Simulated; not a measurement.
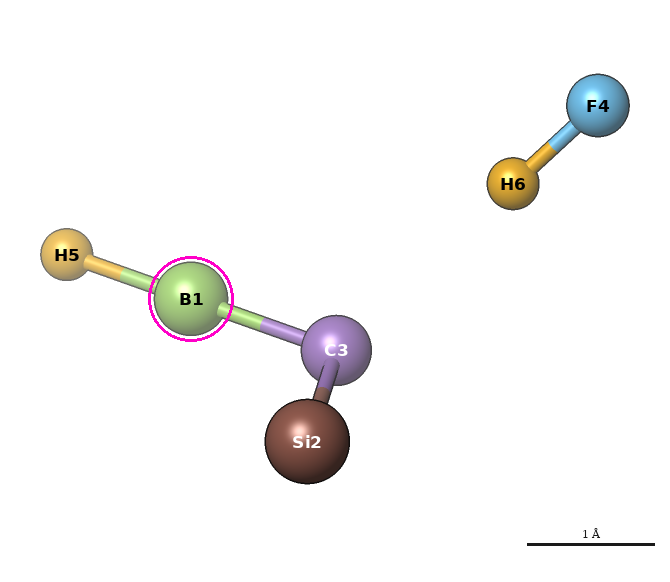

Orthographic view. Atoms fade into the background with distance from the viewer. The geometry was computed by an optimisation with PBE0-D4/def2-TZVP. No frequency run is at hand to confirm it as a minimum.

### Which atoms are bonded to the circled atom?

The circled atom is B1; it is bonded to C3, H5.

### Which two atoms are farthest apart in space?

F4 and H5, 4.65 Å.

### Which atom is farthest from the viewer?

H5, 1.2 Å behind the mean position.

### Which atom is nearest the viewer?

Si2, 1.4 Å in front of the mean position.

Cost: a run of the PBE0-D4/def2-TZVP calculation behind this (6 atoms in its input) took 78 s on 2 threads of Arm Neoverse V2. The host was shared with other jobs. The program was a development build.
